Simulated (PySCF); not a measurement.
GaH$_{2}$F: geometry relaxation

GaH$_{2}$F, computed with PBE0-D3(BJ)/def2-SVP geometry optimisation, gas phase (PySCF 2.14.0).

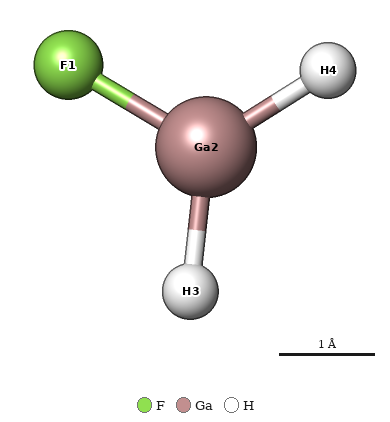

Fig. 1: The starting structure (ball-and-stick view, seen at an oblique angle; atoms are numbered from 1 in the order of the input). Sticks mark near contacts. Bond lengths as drawn: F–Ga 1.73 Å and Ga–H 1.53 to 1.54 Å.

**Input file**
```
{"job": {"xc": "PBE0", "basis": "def2-SVP", "d3": "d3bj", "grid": 1, "shake": 0.01, "kind": "geom"}, "charge": 0, "multiplicity": 1}
F     -1.102310    -1.206270     0.001190
Ga     0.065860     0.069170    -0.007810
H      1.517850    -0.406040    -0.009510
H     -0.443400     1.517770    -0.016880
```

The first line tells a small driver script what to run in PySCF; the rest is the geometry in Å.

Launched with:
```bash
OMP_NUM_THREADS=1 python <driver script> task.json out
```

**Log**
```
step   0  E = -2025.24020775  max force = 0.011448
step   1  E = -2025.24088706  max force = 0.011695
step   2  E = -2025.24147016  max force = 0.003019
step   3  E = -2025.24147680  max force = 0.000870
step   4  E = -2025.24148555  max force = 0.000449
step   5  E = -2025.24149038  max force = 0.000298
optimisation converged
```

**Trajectory as extended XYZ (Å, eV, eV/Å), 6 frames, from step=0 to step=5**
```
4
Properties=species:S:1:pos:R:3:forces:R:3 step=0 energy=-55109.59308
F    -1.1023   -1.2063    0.0012   -0.5887  -0.5164   0.0044
Ga    0.0659    0.0692   -0.0078    0.3720   0.4375  -0.0092
H     1.5178   -0.4060   -0.0095    0.5130  -0.2460   0.0031
H    -0.4434    1.5178   -0.0169   -0.2964   0.3248   0.0017
4
Properties=species:S:1:pos:R:3:forces:R:3 step=1 energy=-55109.61156
F    -1.1220   -1.1981    0.0112    0.6014   0.5822  -0.0120
Ga    0.1123    0.0997   -0.0020   -0.4045  -0.5092   0.0115
H     1.6049   -0.4052   -0.0056   -0.2504   0.0397   0.0006
H    -0.5073    1.5394   -0.0052    0.0536  -0.1128  -0.0001
4
Properties=species:S:1:pos:R:3:forces:R:3 step=2 energy=-55109.62743
F    -1.0919   -1.1886    0.0084    0.0944   0.1341   0.0015
Ga    0.1080    0.1052    0.0011   -0.1119  -0.1552  -0.0142
H     1.5762   -0.4198   -0.0056    0.0103   0.0232   0.0063
H    -0.5044    1.5390   -0.0055    0.0072  -0.0022   0.0064
4
Properties=species:S:1:pos:R:3:forces:R:3 step=3 energy=-55109.62761
F    -1.0986   -1.1793    0.0099   -0.0071  -0.0270  -0.0156
Ga    0.1084    0.0977   -0.0073   -0.0095   0.0133   0.0447
H     1.5803   -0.4140   -0.0022    0.0120  -0.0097  -0.0145
H    -0.5021    1.5314   -0.0019    0.0047   0.0235  -0.0146
4
Properties=species:S:1:pos:R:3:forces:R:3 step=4 energy=-55109.62785
F    -1.0982   -1.1802    0.0067   -0.0108  -0.0231   0.0025
Ga    0.1076    0.0980    0.0011    0.0004   0.0175  -0.0142
H     1.5798   -0.4152   -0.0048    0.0037  -0.0044   0.0059
H    -0.5012    1.5332   -0.0046    0.0066   0.0100   0.0058
4
Properties=species:S:1:pos:R:3:forces:R:3 step=5 energy=-55109.62798
F    -1.0967   -1.1827    0.0067    0.0053   0.0141  -0.0023
Ga    0.1066    0.0998   -0.0011   -0.0113  -0.0153   0.0016
H     1.5777   -0.4182   -0.0037   -0.0004   0.0067   0.0003
H    -0.4998    1.5369   -0.0036    0.0065  -0.0055   0.0003
```

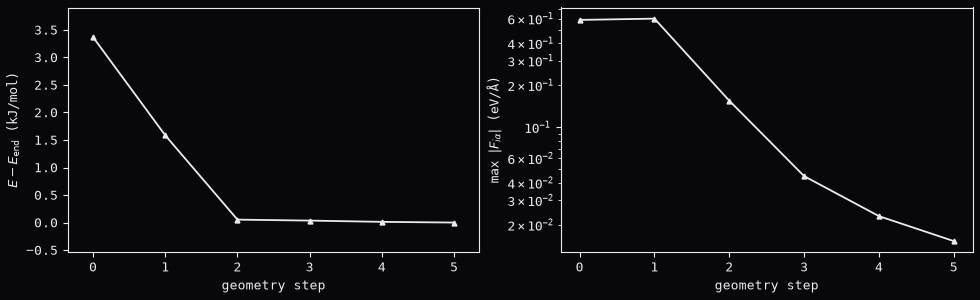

Fig. 2: Progress of the relaxation, step by step (steps are counted from 0).

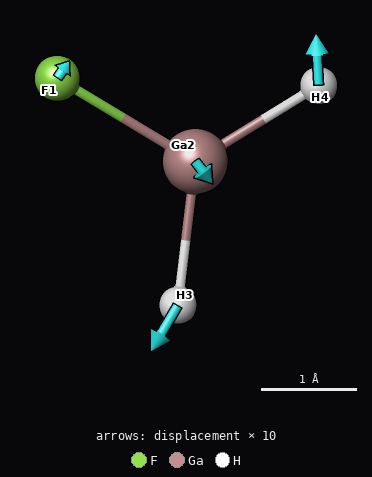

Fig. 3: The starting structure with the displacements as teal arrows, magnified 10 times (ball-and-stick view, seen at a tilt). The two geometries are laid on each other by the best rigid fit. Over 5 geometry steps the energy falls by 3.37 kJ/mol. The largest force component goes from 0.59 to 0.015 eV/Å. The atom that moves furthest after the best rigid fit is H3 (0.059 Å). By element the largest moves are H 0.059 Å, Ga 0.033 Å, F 0.024 Å. Distances before and after: Ga2–H3 1.528 → 1.560 Å, F1–Ga2 1.730 → 1.759 Å, Ga2–H4 1.536 → 1.560 Å. Among the angles that change: H3–Ga2–H4 127.5° → 132.3°, F1–Ga2–H4 118.1° → 113.9°. (Atoms are counted from 1 in the order of the input.)

**Key numbers**

| quantity | value |
| --- | --- |
| outcome | converged |
| total energy | −2025.241490 hartree |
| dipole moment | 2.13 D |
| point group | C2v |
| hardware | 1 CPU thread, shared host |
| wall time | 9.3 s |
| peak memory | 0.27 GiB |

Hardware used: one thread of Arm Neoverse N1. The machine was shared with other jobs.
